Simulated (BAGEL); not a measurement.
# GeH2O2 (SMILES [OH][Ge][OH]): HF/3-21G (density fitting with qzvpp-jkfit)

What is the electronic atomisation energy of GeH2O2 at HF/3-21G (density fitting with qzvpp-jkfit)? 

The results are computed with BAGEL 1.2.2.

16 further runs of the same task are left out: 4 that didn't finish, 12 set aside as unsound or not needed.

## Step 1: Starting point

GeH2O2: 5 atoms, total charge 0, spin state singlet. As SMILES, `[OH][Ge][OH]`. Geometry: relaxed at PBE0-D4/def2-TZVP. This is one conformer, not always the lowest.

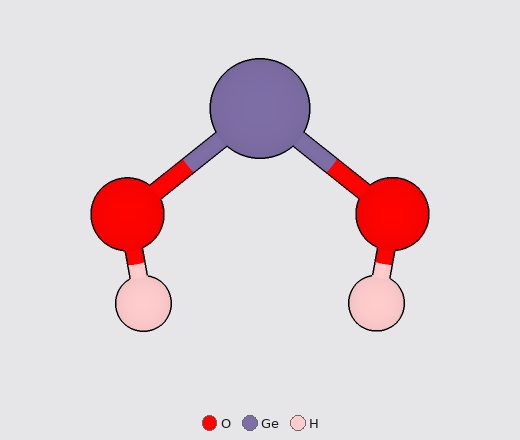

The structure, seen from a chosen angle (oxygen red, germanium purple, hydrogen pink).

## Step 2: The energy at HF/3-21G (density fitting with qzvpp-jkfit)

Input file hf.json:

```json
{ "bagel" : [

{
  "title" : "molecule",
  "basis" : "3-21g",
  "df_basis" : "qzvpp-jkfit",
  "angstrom" : true,
  "geometry" : [
    { "atom" : "O", "xyz" : [   -1.341000,   -0.099500,   -0.377400 ] },
    { "atom" : "Ge", "xyz" : [   -0.316400,   -0.895800,    0.855300 ] },
    { "atom" : "O", "xyz" : [    1.281900,   -0.142300,    0.570200 ] },
    { "atom" : "H", "xyz" : [   -0.940900,    0.550800,   -0.961500 ] },
    { "atom" : "H", "xyz" : [    1.366400,    0.513200,   -0.127900 ] }
  ]
},
{ "title" : "hf" },
{ "title" : "print", "file" : "orbitals.molden", "orbitals" : true }

]}
```

Launch:

```bash
$ BAGEL_NUM_THREADS=1 BAGEL hf.json > hf.out
```

Standard output:

```text
* using 1 threads per process

  ===============================================================
  ===============================================================

  *** Geometry ***

  { "atom" : "O", "xyz" : [     -2.534123,     -0.188028,     -0.713183 ] },
  { "atom" : "Ge", "xyz" : [     -0.597909,     -1.692817,      1.616283 ] },
  { "atom" : "O", "xyz" : [      2.422440,     -0.268908,      1.077522 ] },
  { "atom" : "H", "xyz" : [     -1.778043,      1.040861,     -1.816972 ] },
  { "atom" : "H", "xyz" : [      2.582122,      0.969807,     -0.241696 ] },

  Number of auxiliary basis functions:      456

  Since a DF basis is specified, we compute 2- and 3-index integrals:
    o Being stored without compression. Storage requirement is 0.007 GB

  Number of basis functions:       44
  Number of electrons      :       50

    * METHOD: MOLECULE                             0.14

  *** RHF ***

  === Nuclear Repulsion ===
   189.6620836180

      * DIIS with orbital gradients will be used.

  === RHF iteration (3-21g) ===
      0      -2215.24414012          0.03891679           0.03
      1      -2215.37746583          0.02536012           0.03
      2      -2215.45655125          0.00119786           0.03
      3      -2215.45725796          0.00027445           0.03
      4      -2215.45730656          0.00009065           0.03
      5      -2215.45731156          0.00001530           0.03
      6      -2215.45731169          0.00000208           0.03
      7      -2215.45731169          0.00000059           0.03
      8      -2215.45731169          0.00000025           0.03
      9      -2215.45731169          0.00000009           0.03
     10      -2215.45731169          0.00000004           0.03
     11      -2215.45731169          0.00000001           0.03
     12      -2215.45731169          0.00000000           0.03
    * SCF iteration converged.

    * Permanent dipole moment:
           (   -0.231226,    -0.621862,     0.612049) a.u.

    * METHOD: HF                                   0.49

    * METHOD: PRINT                                0.01

  ===============================================================
```

Wall time 0.76 s (1 thread of Arm Neoverse V1, shared host).

## Step 3: The Ge atom, same level

Input file input.json:

```json
{ "bagel" : [

{
  "title" : "molecule",
  "basis" : "3-21g",
  "df_basis" : "qzvpp-jkfit",
  "angstrom" : true,
  "geometry" : [
    { "atom" : "Ge", "xyz" : [    0.000000,    0.000000,    0.000000 ] }
  ]
},
{ "title" : "uhf", "nopen" : 2 },
{ "title" : "print", "file" : "orbitals.molden", "orbitals" : true }

]}
```

Run the same way, it converges to -2065.29078 Eh (log not shown).

## Step 4: The H atom at the same level

Input file hf.json:

```json
{ "bagel": [

{
  "title": "molecule",
  "basis": "3-21g",
  "df_basis": "qzvpp-jkfit",
  "angstrom": true,
  "geometry": [
    { "atom": "H", "xyz": [       0.000000,       0.000000,       0.000000 ] }
  ]
},

{ "title": "uhf", "nopen": 1 },

{ "title": "print", "file": "orbitals.molden", "orbitals": true }

]}
```

Run the same way, it converges to -0.49620 Eh (log not shown).

## Step 5: The O atom

Input file input.json:

```json
{ "bagel" : [

{
  "title" : "molecule",
  "basis" : "3-21g",
  "df_basis" : "qzvpp-jkfit",
  "angstrom" : "true",
  "geometry" : [
    { "atom" : "O", "xyz" : [    0.000000,    0.000000,    0.000000 ] }
  ]
},
{
  "title" : "uhf",
  "charge" : 0,
  "nopen" : 2
},
{
  "title" : "print",
  "file" : "orbitals.molden",
  "orbitals" : "true"
}

]}
```

Run the same way, it converges to -74.39351 Eh (log not shown).

## Step 6: Outcome

Level: HF/3-21G (density fitting with qzvpp-jkfit).

```
                     quantity           value
       molecule: total energy  -2215.45731 Eh
      molecule: dipole moment          2.29 D
        molecule: HOMO energy        -9.96 eV
        molecule: LUMO energy         1.77 eV
      molecule: HOMO–LUMO gap        11.73 eV
        Ge atom: total energy  -2065.29078 Eh
       Ge atom: dipole moment          0.00 D
                Ge atom: ⟨S²⟩           2.000
         H atom: total energy     -0.49620 Eh
        H atom: dipole moment          0.00 D
                 H atom: ⟨S²⟩           0.750
         O atom: total energy    -74.39351 Eh
        O atom: dipole moment          0.00 D
                 O atom: ⟨S²⟩           2.001
electronic atomisation energy       10.534 eV
```

In words: Taking the molecule apart into free atoms costs 10.53 eV (1016 kJ/mol), before zero-point energy and without spin-orbit coupling. Hartree–Fock lacks the correlation of the bonding pairs, which as a rule makes this value much too low; in minimal bases other errors can mask that. The basis has no polarisation functions, which makes bonds too weak.
